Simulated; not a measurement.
# Frequency calculation of InClF2

InClF2, SMILES [F][In]([F])[Cl], computed with HF/STO-3G, RHF.

The geometry was optimised with HF/STO-3G. Figures and captions count atoms from 1; the log counts them from 0 in places.

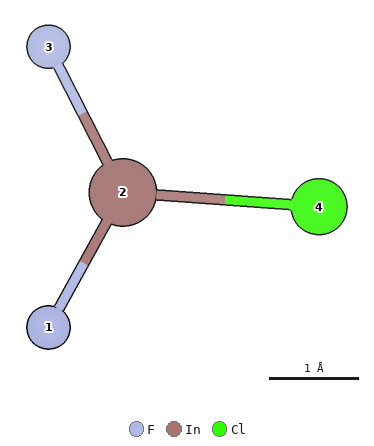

Fig. 1: The input geometry (ball-and-stick view, seen at an oblique angle; atoms are numbered from 1 in the order of the input). Sticks mark near contacts. Bond lengths as drawn: Cl–In 2.27 Å and F–In 1.86 Å.

Results in brief

| quantity | value |
| --- | --- |
| outcome | converged |
| total energy | −6333.634363 hartree |
| basis functions | 46 |
| largest force | 0.000 eV/Å |
| zero-point energy | 0.004750 hartree |
| dipole moment | 2.39 D |
| wavenumbers, lowest and highest | 126 and 650 cm⁻¹ |
| hardware | 1 thread of Arm Neoverse V2, 24 GiB of memory available, shared host |
| wall time | 15 s |
| peak memory | 0.12 GiB |

Input file
```yaml
crystal:
  periodic: [false, false, false]
  atoms:
    - {symbol: F, position_ang: [0.529208, 0.680153, 1.718273]}
    - {symbol: In, position_ang: [0.101870, -0.083121, 0.075745]}
    - {symbol: F, position_ang: [0.777003, -1.698530, -0.554930]}
    - {symbol: Cl, position_ang: [-1.352581, 1.041198, -1.259288]}
basis:
  gaussian:
    orbitals: STO-3G
hamiltonian:
  xc: hf
phonons:
  temperatures:
    t_min: 298.15
    t_max: 298.15
    t_step: 1
```

Launched with:
```bash
dft run input.yaml --threads 1 --pin off --max-ram 3480MiB --events-out events.jsonl --progress --plain --runs-dir runs
```

The program's output
```
Functional definition: HF
  name "HF"
  exchange = exact_x
  correlation = 0
636 factors; integrals over basis functions are off by at most 1.3e-5 eV
mean field evaluation 1: about -172343.8200 eV, gradient 2.3e1 eV
mean field evaluation 2: about -172343.8646 eV, gradient 2.3e1 eV
mean field evaluation 4: about -172346.9580 eV, gradient 1.4e0 eV
mean field evaluation 8: about -172346.9710 eV, gradient 1.0e-4 eV
mean field -172346.97099671 eV, -6333.6343631563 hartree, gradient 5.0e-6 eV, S^2 0.000000; 0 other end points of the search recorded, 0 dependent functions left out
the calculation of the forces begins
reference -172346.97099671 eV, -6333.6343631563 hartree; 42, 42 occupied and 4, 4 virtual orbitals, 636 factors
these checks for a lower state are left out or cut short: stability, starts, cluster_reference, orbital_swaps, neighbouring_geometries, increment
636 factors; integrals over basis functions are off by at most 1.3e-5 eV
mean field evaluation 16: about -172346.9710 eV, gradient 4.3e-4 eV
mean field -172346.97099071 eV, -6333.6343629359 hartree, gradient 3.3e-6 eV, S^2 0.000000; 0 other end points of the search recorded, 0 dependent functions left out
the calculation of the forces begins
reference -172346.97099071 eV, -6333.6343629359 hartree; 42, 42 occupied and 4, 4 virtual orbitals, 636 factors
these checks for a lower state are left out or cut short: stability, starts, cluster_reference, orbital_swaps, neighbouring_geometries, increment
636 factors; integrals over basis functions are off by at most 1.3e-5 eV
mean field -172346.97099104 eV, -6333.6343629479 hartree, gradient 3.3e-6 eV, S^2 0.000000; 0 other end points of the search recorded, 0 dependent functions left out
the calculation of the forces begins
reference -172346.97099104 eV, -6333.6343629479 hartree; 42, 42 occupied and 4, 4 virtual orbitals, 636 factors
these checks for a lower state are left out or cut short: stability, starts, cluster_reference, orbital_swaps, neighbouring_geometries, increment
636 factors; integrals over basis functions are off by at most 1.3e-5 eV
mean field evaluation 32: about -172346.9710 eV, gradient 6.4e-7 eV
mean field -172346.97098203 eV, -6333.6343626167 hartree, gradient 3.3e-6 eV, S^2 0.000000; 0 other end points of the search recorded, 0 dependent functions left out
the calculation of the forces begins
reference -172346.97098203 eV, -6333.6343626167 hartree; 42, 42 occupied and 4, 4 virtual orbitals, 636 factors
these checks for a lower state are left out or cut short: stability, starts, cluster_reference, orbital_swaps, neighbouring_geometries, increment
636 factors; integrals over basis functions are off by at most 1.3e-5 eV
mean field -172346.97098185 eV, -6333.6343626103 hartree, gradient 3.3e-6 eV, S^2 0.000000; 0 other end points of the search recorded, 0 dependent functions left out
the calculation of the forces begins
reference -172346.97098185 eV, -6333.6343626103 hartree; 42, 42 occupied and 4, 4 virtual orbitals, 636 factors
these checks for a lower state are left out or cut short: stability, starts, cluster_reference, orbital_swaps, neighbouring_geometries, increment
636 factors; integrals over basis functions are off by at most 1.3e-5 eV
mean field -172346.97093633 eV, -6333.6343609375 hartree, gradient 3.3e-6 eV, S^2 0.000000; 0 other end points of the search recorded, 0 dependent functions left out
the calculation of the forces begins
reference -172346.97093633 eV, -6333.6343609375 hartree; 42, 42 occupied and 4, 4 virtual orbitals, 636 factors
these checks for a lower state are left out or cut short: stability, starts, cluster_reference, orbital_swaps, neighbouring_geometries, increment
636 factors; integrals over basis functions are off by at most 1.3e-5 eV
mean field -172346.97093574 eV, -6333.6343609159 hartree, gradient 3.3e-6 eV, S^2 0.000000; 0 other end points of the search recorded, 0 dependent functions left out
the calculation of the forces begins
reference -172346.97093574 eV, -6333.6343609159 hartree; 42, 42 occupied and 4, 4 virtual orbitals, 636 factors
these checks for a lower state are left out or cut short: stability, starts, cluster_reference, orbital_swaps, neighbouring_geometries, increment
636 factors; integrals over basis functions are off by at most 1.3e-5 eV
mean field -172346.97094593 eV, -6333.6343612902 hartree, gradient 3.3e-6 eV, S^2 0.000000; 0 other end points of the search recorded, 0 dependent functions left out
the calculation of the forces begins
reference -172346.97094593 eV, -6333.6343612902 hartree; 42, 42 occupied and 4, 4 virtual orbitals, 636 factors
these checks for a lower state are left out or cut short: stability, starts, cluster_reference, orbital_swaps, neighbouring_geometries, increment
636 factors; integrals over basis functions are off by at most 1.3e-5 eV
mean field evaluation 64: about -172346.8847 eV, gradient 9.4e-4 eV
mean field -172346.97094725 eV, -6333.6343613387 hartree, gradient 3.3e-6 eV, S^2 0.000000; 0 other end points of the search recorded, 0 dependent functions left out
the calculation of the forces begins
reference -172346.97094725 eV, -6333.6343613387 hartree; 42, 42 occupied and 4, 4 virtual orbitals, 636 factors
these checks for a lower state are left out or cut short: stability, starts, cluster_reference, orbital_swaps, neighbouring_geometries, increment
636 factors; integrals over basis functions are off by at most 1.3e-5 eV
mean field -172346.97091976 eV, -6333.6343603284 hartree, gradient 3.3e-6 eV, S^2 0.000000; 0 other end points of the search recorded, 0 dependent functions left out
the calculation of the forces begins
reference -172346.97091976 eV, -6333.6343603284 hartree; 42, 42 occupied and 4, 4 virtual orbitals, 636 factors
these checks for a lower state are left out or cut short: stability, starts, cluster_reference, orbital_swaps, neighbouring_geometries, increment
636 factors; integrals over basis functions are off by at most 1.3e-5 eV
mean field -172346.97091887 eV, -6333.6343602958 hartree, gradient 3.3e-6 eV, S^2 0.000000; 0 other end points of the search recorded, 0 dependent functions left out
the calculation of the forces begins
reference -172346.97091887 eV, -6333.6343602958 hartree; 42, 42 occupied and 4, 4 virtual orbitals, 636 factors
these checks for a lower state are left out or cut short: stability, starts, cluster_reference, orbital_swaps, neighbouring_geometries, increment
636 factors; integrals over basis functions are off by at most 1.3e-5 eV
mean field -172346.97096712 eV, -6333.6343620690 hartree, gradient 3.3e-6 eV, S^2 0.000000; 0 other end points of the search recorded, 0 dependent functions left out
the calculation of the forces begins
reference -172346.97096712 eV, -6333.6343620690 hartree; 42, 42 occupied and 4, 4 virtual orbitals, 636 factors
these checks for a lower state are left out or cut short: stability, starts, cluster_reference, orbital_swaps, neighbouring_geometries, increment
636 factors; integrals over basis functions are off by at most 1.3e-5 eV
mean field evaluation 96: about -172346.9710 eV, gradient 4.3e-4 eV
mean field -172346.97096577 eV, -6333.6343620195 hartree, gradient 3.3e-6 eV, S^2 0.000000; 0 other end points of the search recorded, 0 dependent functions left out
the calculation of the forces begins
reference -172346.97096577 eV, -6333.6343620195 hartree; 42, 42 occupied and 4, 4 virtual orbitals, 636 factors
these checks for a lower state are left out or cut short: stability, starts, cluster_reference, orbital_swaps, neighbouring_geometries, increment
636 factors; integrals over basis functions are off by at most 1.3e-5 eV
mean field -172346.97098447 eV, -6333.6343627067 hartree, gradient 3.3e-6 eV, S^2 0.000000; 0 other end points of the search recorded, 0 dependent functions left out
the calculation of the forces begins
reference -172346.97098447 eV, -6333.6343627067 hartree; 42, 42 occupied and 4, 4 virtual orbitals, 636 factors
these checks for a lower state are left out or cut short: stability, starts, cluster_reference, orbital_swaps, neighbouring_geometries, increment
636 factors; integrals over basis functions are off by at most 1.3e-5 eV
mean field -172346.97098534 eV, -6333.6343627385 hartree, gradient 3.3e-6 eV, S^2 0.000000; 0 other end points of the search recorded, 0 dependent functions left out
the calculation of the forces begins
reference -172346.97098534 eV, -6333.6343627385 hartree; 42, 42 occupied and 4, 4 virtual orbitals, 636 factors
Total energy: -172346.97099671 eV, -6333.6343631563 hartree
Atom 0 at     0.529208     0.680153     1.718273 Å, force    -0.000046     0.000031     0.000042 eV/Å
Atom 1 at     0.101870    -0.083121     0.075745 Å, force     0.000332    -0.000145     0.000187 eV/Å
Atom 2 at     0.777003    -1.698530    -0.554930 Å, force    -0.000038    -0.000047    -0.000034 eV/Å
Atom 3 at    -1.352581     1.041198    -1.259288 Å, force    -0.000248     0.000161    -0.000195 eV/Å
Dipole moment:     0.318237    -0.246046     0.292152 e Å
Vibrations: 125.83 136.27 146.86 397.78 628.17 649.98 cm⁻¹, zero-point energy 0.129247 eV
```

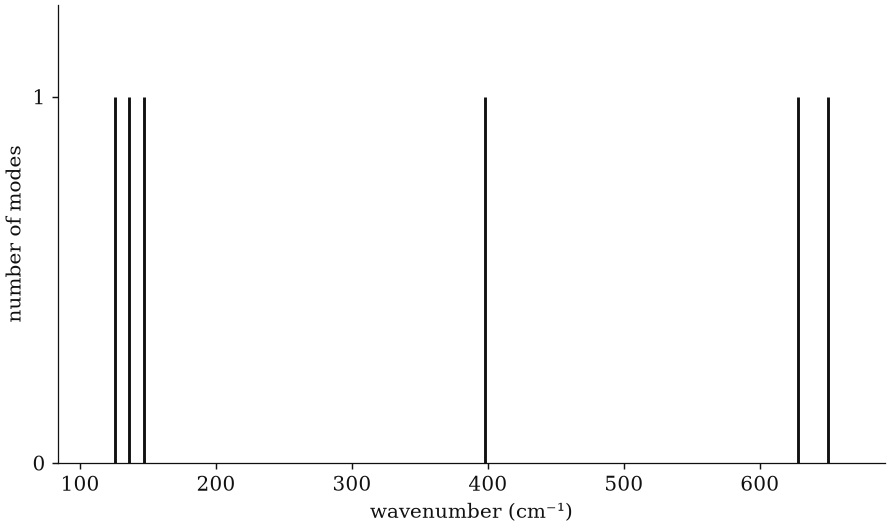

Fig. 2: Harmonic vibrational wavenumbers from the force constants; neighbouring modes closer than 3 cm⁻¹ are counted in one stick. 6 modes from 126 to 650 cm⁻¹, none imaginary.

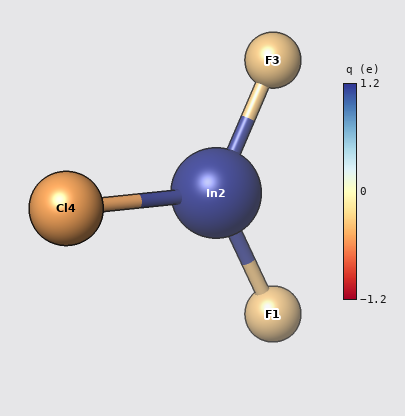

Fig. 3: Mulliken charges, as the colour of each atom (ball-and-stick view, seen at a tilt; atoms are numbered from 1 in the order of the input). By element: F −0.34, In +1.18 and Cl −0.49 e.
